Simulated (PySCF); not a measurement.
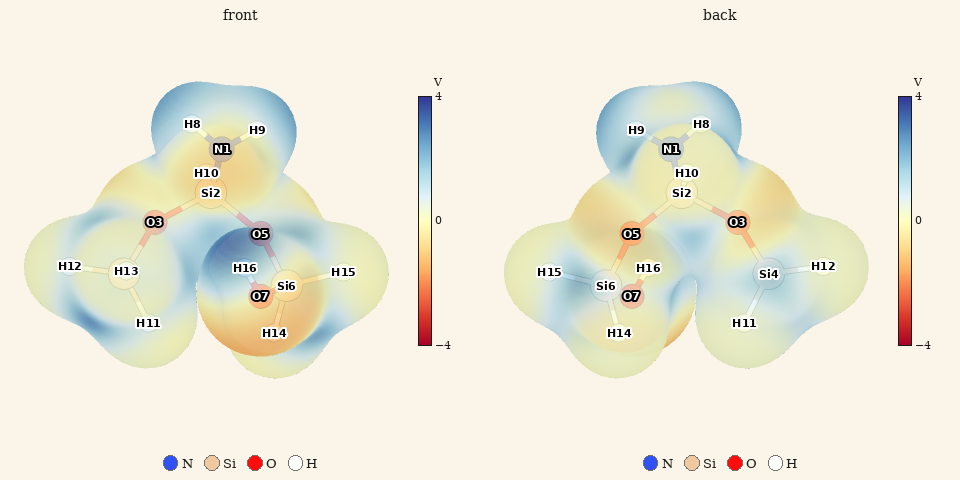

*H9NO3Si3. The electrostatic potential painted on the density surface at 0.004 e/bohr³, seen from the front and from behind; red is negative and blue positive.*

Geometry: GFN2-xTB.

Theory: PySCF 2.14.0, CAM-B3LYP/def2-SVPD, SCF density, gas phase.

```yaml
atoms:
  - { symbol: N, position_ang: [0.1527, -2.0615, 1.2643] }
  - { symbol: Si, position_ang: [-0.3509, -0.4433, 1.5835] }
  - { symbol: O, position_ang: [-1.5303, -0.1390, 0.5172] }
  - { symbol: Si, position_ang: [-1.9823, 0.5013, -0.8977] }
  - { symbol: O, position_ang: [0.9392, 0.5003, 1.3705] }
  - { symbol: Si, position_ang: [1.8835, 1.1994, 0.2471] }
  - { symbol: O, position_ang: [1.6830, 0.5303, -1.2154] }
  - { symbol: H, position_ang: [-0.5601, -2.7725, 1.2411] }
  - { symbol: H, position_ang: [0.9564, -2.4031, 1.7659] }
  - { symbol: H, position_ang: [-0.8834, -0.0800, 2.8853] }
  - { symbol: H, position_ang: [-1.4064, 1.8351, -1.0536] }
  - { symbol: H, position_ang: [-3.4399, 0.5339, -0.7842] }
  - { symbol: H, position_ang: [-1.5372, -0.3932, -1.9712] }
  - { symbol: H, position_ang: [1.4822, 2.5896, 0.0974] }
  - { symbol: H, position_ang: [3.2312, 0.9743, 0.7623] }
  - { symbol: H, position_ang: [1.3546, -0.3626, -1.2891] }
```

### Describe the electrostatic potential map.

The most negative region (about −1.5 V) lies over O7, the most positive (about +3.2 V) over H16. O7 is a likely acceptor of a hydrogen bond.

Run time: the TDDFT CAM-B3LYP/def2-SVPD run behind this (16 atoms in its input) took 77 s of wall time on one thread of Arm Neoverse V2, with a peak memory of 1 GiB. The host was shared, so the time is rough.
